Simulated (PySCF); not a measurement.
**C$_{7}$H$_{14}$OSi (SMILES COCC/C(C)=C1/C[SiH2]1): density, localisation and related maps**

```xyz
23

C     3.3837    0.6775    0.5499
O     2.9269   -0.6412    0.3943
C     1.5378   -0.8112    0.5599
C     0.6990   -0.3167   -0.6302
C    -0.7686   -0.5537   -0.3971
C    -1.2516   -1.9723   -0.5130
C    -1.5808    0.4411   -0.0907
C    -3.0406    0.6345    0.2287
Si   -1.9871    2.2160    0.2324
H     4.4712    0.6270    0.5381
H     3.0476    1.3320   -0.2618
H     3.0496    1.1008    1.5054
H     1.1983   -0.3045    1.4765
H     1.4046   -1.8886    0.6844
H     0.8660    0.7533   -0.7672
H     1.0336   -0.8418   -1.5279
H    -0.9516   -2.3990   -1.4692
H    -0.8243   -2.5893    0.2768
H    -2.3347   -2.0103   -0.4327
H    -3.7366    0.4366   -0.5777
H    -3.3877    0.1941    1.1559
H    -2.1229    3.1298   -0.8895
H    -1.6366    2.8131    1.5107
```

Geometry: GFN2-xTB.

All numbers below come from PySCF, PBE0/pcSseg-1, SCF density, gas phase, non-relativistic.

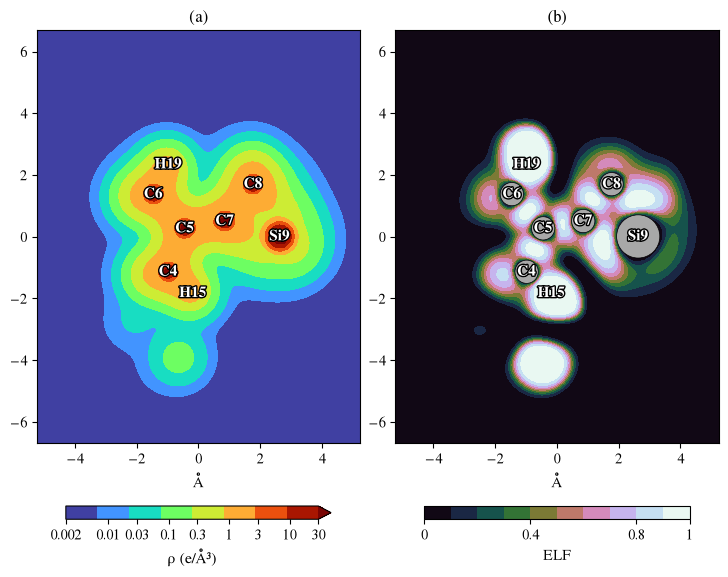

Figure 1. (a) electron density; (b) ELF on the plane of atoms C5, C7 and Si9. Grey discs cover the atomic cores in the ELF map.

> Describe what can be read from this map.

- The plane passes through C, Si and H nuclei.
- C–C (1.32 Å): ρ is about 2.3 e/Å³ halfway; the ELF peaks at about 0.90 between the atoms; a short, multiple covalent bond.
- C–Si (1.85 Å): ρ is about 0.86 e/Å³ halfway; the ELF peaks at about 0.85 between the atoms: a covalent bond.
- C–H (1.09 Å): the density is about 2 e/Å³ at the midpoint; the ELF climbs to about 1 towards the hydrogen, as it does in any bond to H; an ordinary covalent bond to hydrogen.
- C–C (1.50 Å): ρ is about 1.7 e/Å³ halfway; the ELF peaks at about 0.95 between the atoms (a shared electron pair).
- C–Si (1.90 Å): ρ at the midpoint is about 0.81 e/Å³; the ELF peaks at about 0.85 between the atoms (a covalent bond).

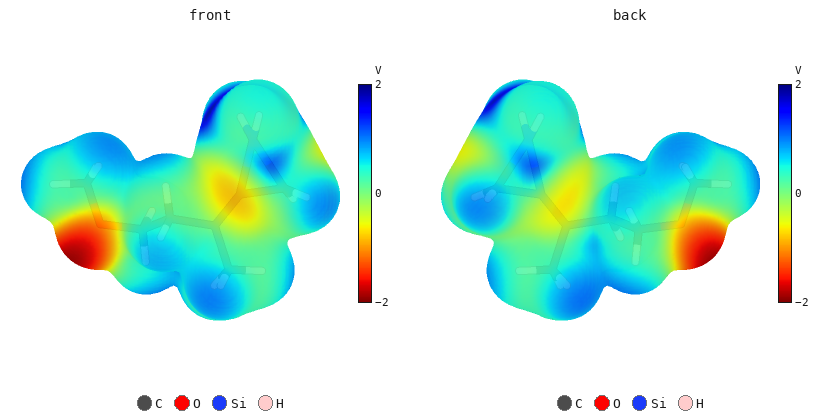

Figure 2. The molecular electrostatic potential painted on the density surface at 0.004 e/bohr³, seen from the front and from behind; red is negative and blue positive.

> Which sites attract a positive test charge, and which a negative one?

A positive charge is drawn to the negative regions and a negative charge to the positive ones. The most negative region (about −1.8 V) lies over O2, the most positive (about +1.7 V) over Si9. O2 is a likely acceptor of a hydrogen bond.

> What dipole moment does the calculation give?

Its dipole moment is 0.98 D.

Run time: the PBE0/pcSseg-1 NMR shielding run behind this (23 atoms in its input) took 1.7 min on one thread of Arm Neoverse N1, with a peak memory of 1.1 GiB. The host was shared with other jobs.
